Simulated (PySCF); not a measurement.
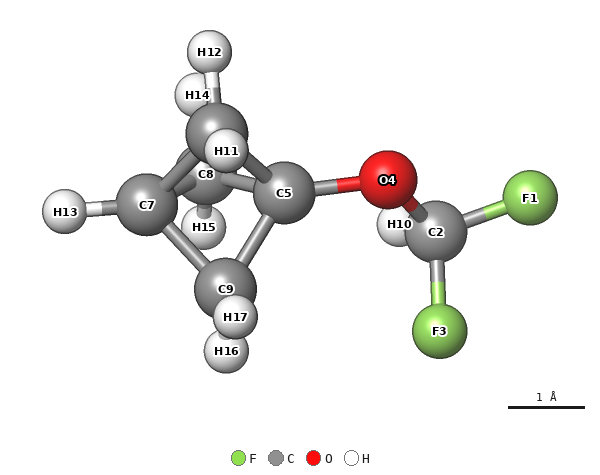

Figure 1. The structure (ball-and-stick view, seen at a tilt; atoms are numbered from 1 in the order of the input). Bond lengths as drawn: C–C 1.53 to 1.55 Å, C–F 1.33 to 1.35 Å, C–H 1.10 to 1.11 Å and C–O 1.35 to 1.39 Å.

**What a change does: NMR shielding calculation on C₆H₈F₂O**

System: C₆H₈F₂O.
Method of the first run: GIAO PBE0/pcSseg-1 NMR shielding, non-relativistic, IEF-PCM cyclohexane (PySCF 2.14.0).

The geometry comes from this level: PBE0-D3(BJ)/def2-SVP. Text and figures count atoms from 1; the logs count them from 0 in places.

### The input, the first run
```
{"job": {"kind": "nmr", "xc": "PBE0", "basis": "pcSseg-1", "solvent": "cyclohexane", "pop": true}, "charge": 0, "multiplicity": 1}
F      3.363490     0.283346     1.024466
C      2.296742     0.303610     0.227236
F      2.609455    -0.374646    -0.899235
O      1.281762    -0.302254     0.886940
C      0.028119    -0.176697     0.306743
C     -1.248200    -0.698139     0.965484
C     -1.672645    -0.057759    -0.378815
C     -0.732091     1.123141    -0.044085
C     -0.463255    -0.768545    -1.028821
H      2.064668     1.346458    -0.060902
H     -1.343646    -1.791278     1.045447
H     -1.571040    -0.185074     1.883933
H     -2.688557     0.012395    -0.783246
H     -1.023302     1.764934     0.801443
H     -0.363952     1.709656    -0.900329
H     -0.058192    -0.320987    -1.948488
H     -0.504720    -1.866246    -1.088971
```

The first line tells a small driver script what to run in PySCF; the rest is the geometry in Å.

Command:
```bash
OMP_NUM_THREADS=1 python <driver script> task.json out
```

Hardware: 1 CPU thread, shared host.

### Output (the first run)
```
coarse grid: 14736 points
cycle   1  E = -507.4938501449  dE =  1.688e+00  |g| = 8.588e-01  |ddm| = 3.651e+00
cycle   2  E = -507.4036226321  dE =  9.023e-02  |g| = 1.167e+00  |ddm| = 1.059e+00
cycle   3  E = -507.6222441049  dE = -2.186e-01  |g| = 4.870e-02  |ddm| = 6.052e-01
cycle   4  E = -507.6224656227  dE = -2.215e-04  |g| = 3.455e-02  |ddm| = 5.457e-02
cycle   5  E = -507.6227278170  dE = -2.622e-04  |g| = 4.332e-03  |ddm| = 2.716e-02
cycle   6  E = -507.6227305794  dE = -2.762e-06  |g| = 2.511e-03  |ddm| = 4.668e-03
final grid: 144640 points
cycle   7  E = -507.7004875473  dE = -4.767e-05  |g| = 1.445e-02  |ddm| = 4.215e-02
cycle   8  E = -507.7004392950  dE =  4.825e-05  |g| = 2.170e-02  |ddm| = 2.439e-02
cycle   9  E = -507.7005278823  dE = -8.859e-05  |g| = 1.019e-03  |ddm| = 1.471e-02
cycle  10  E = -507.7005280708  dE = -1.886e-07  |g| = 3.499e-04  |ddm| = 1.003e-03
cycle  11  E = -507.7005280904  dE = -1.951e-08  |g| = 8.028e-05  |ddm| = 2.684e-04
cycle  12  E = -507.7005280913  dE = -9.854e-10  |g| = 2.096e-05  |ddm| = 5.772e-05
converged SCF energy = -507.7005280913

GIAO shielding tensors (ppm)
atom      isotropic    diamagn.    paramagn.     s11        s22        s33       span
  0 F      284.745     467.121    -182.375    193.186    310.791    350.259    157.073
  1 C       64.495     240.702    -176.207     45.717     71.615     76.153     30.436
  2 F      272.535     473.732    -201.197    202.202    261.286    354.117    151.915
  3 O      185.985     398.800    -212.815    147.582    200.387    209.987     62.405
  4 C      121.755     237.586    -115.831     94.366     99.431    171.469     77.102
  5 C      131.100     252.744    -121.644    124.364    133.220    135.715     11.351
  6 C      164.486     254.621     -90.135    162.593    163.579    167.286      4.692
  7 C      134.005     252.753    -118.748    124.888    130.553    146.575     21.686
  8 C      128.762     252.395    -123.633    124.586    129.400    132.300      7.714
  9 H       25.205      28.199      -2.994     22.079     25.549     27.986      5.907
 10 H       29.263      30.984      -1.720     25.502     26.809     35.480      9.978
 11 H       29.293      30.988      -1.695     25.540     26.804     35.535      9.995
 12 H       28.908      31.716      -2.808     24.586     24.650     37.489     12.903
 13 H       29.570      31.109      -1.538     25.802     26.813     36.096     10.294
 14 H       29.239      31.393      -2.154     25.792     27.130     34.795      9.003
 15 H       29.417      31.444      -2.027     26.189     27.436     34.627      8.438
 16 H       29.351      31.151      -1.800     25.886     26.951     35.216      9.330
```

For the second run the input was changed thus:
```diff
-"solvent": "cyclohexane"
-"pop": true
+"solvent": "methanol"
+"pop": false
```

Predict how the results change.

The total energy of the second run is 2.6 kcal/mol lower: the change of the electrostatic solvation energy at this fixed geometry, without cavity or dispersion terms. The HOMO goes from −8.39 to −8.34 eV. The LUMO goes from 1.60 to 1.84 eV. The dipole moment goes from 3.19 to 3.59 D. Of all shieldings, the largest change is that of F1, by +3.9 ppm. The number of SCF iterations is the same.

### Output (the second run)
```
coarse grid: 14736 points
cycle   1  E = -507.5007068397  dE =  1.681e+00  |g| = 8.511e-01  |ddm| = 3.651e+00
cycle   2  E = -507.4178022968  dE =  8.290e-02  |g| = 1.140e+00  |ddm| = 1.013e+00
cycle   3  E = -507.6264720854  dE = -2.087e-01  |g| = 4.612e-02  |ddm| = 5.759e-01
cycle   4  E = -507.6266675461  dE = -1.955e-04  |g| = 3.282e-02  |ddm| = 5.134e-02
cycle   5  E = -507.6269007328  dE = -2.332e-04  |g| = 3.762e-03  |ddm| = 2.501e-02
cycle   6  E = -507.6269030082  dE = -2.275e-06  |g| = 1.957e-03  |ddm| = 3.782e-03
final grid: 144640 points
cycle   7  E = -507.7046367470  dE = -4.946e-05  |g| = 1.399e-02  |ddm| = 4.206e-02
cycle   8  E = -507.7045945859  dE =  4.216e-05  |g| = 2.062e-02  |ddm| = 2.312e-02
cycle   9  E = -507.7046750555  dE = -8.047e-05  |g| = 9.741e-04  |ddm| = 1.366e-02
cycle  10  E = -507.7046752247  dE = -1.692e-07  |g| = 3.338e-04  |ddm| = 8.984e-04
cycle  11  E = -507.7046752419  dE = -1.717e-08  |g| = 7.933e-05  |ddm| = 2.442e-04
cycle  12  E = -507.7046752428  dE = -9.264e-10  |g| = 1.959e-05  |ddm| = 5.357e-05
converged SCF energy = -507.7046752428

GIAO shielding tensors (ppm)
atom      isotropic    diamagn.    paramagn.     s11        s22        s33       span
  0 F      288.627     467.540    -178.913    196.592    316.270    353.018    156.426
  1 C       64.226     240.957    -176.730     46.494     70.917     75.268     28.774
  2 F      276.326     474.062    -197.736    204.944    267.855    356.179    151.235
  3 O      188.517     399.584    -211.067    148.942    202.904    213.705     64.763
  4 C      121.935     237.770    -115.835     94.523     99.610    171.673     77.150
  5 C      131.376     253.009    -121.633    124.932    133.476    135.721     10.789
  6 C      164.970     254.629     -89.658    163.415    164.004    167.493      4.078
  7 C      133.610     252.670    -119.060    125.715    129.987    145.128     19.413
  8 C      129.053     252.737    -123.684    125.411    129.692    132.056      6.645
  9 H       24.992      27.834      -2.842     21.795     25.351     27.832      6.037
 10 H       29.234      30.982      -1.748     25.477     26.767     35.459      9.982
 11 H       29.232      30.953      -1.720     25.469     26.728     35.500     10.030
 12 H       28.822      31.631      -2.809     24.474     24.532     37.460     12.986
 13 H       29.459      31.021      -1.562     25.719     26.691     35.968     10.249
 14 H       29.070      31.207      -2.137     25.601     26.947     34.663      9.062
 15 H       29.345      31.432      -2.088     26.105     27.354     34.575      8.470
 16 H       29.331      31.174      -1.843     25.886     26.921     35.185      9.299
```

### The two runs side by side

```csv
quantity,the first run,the second run
outcome,converged,converged
total energy (hartree),−507.700528,−507.704675
HOMO (eV),−8.39,−8.34
LUMO (eV),1.60,1.84
dipole moment (D),3.19,3.59
shielding of F1 (ppm),284.7,288.6
shielding of F3 (ppm),272.5,276.3
shielding of O4 (ppm),186.0,188.5
shielding of C6 (ppm),131.1,131.4
shielding of C7 (ppm),164.5,165.0
shielding of C8 (ppm),134.0,133.6
shielding of C9 (ppm),128.8,129.1
SCF iterations,12,12
basis functions,193,193
wall time (shared host),58 s,48 s
```

Hardware used for the timed runs behind this: one thread of AMD EPYC. The machines were shared with other jobs.
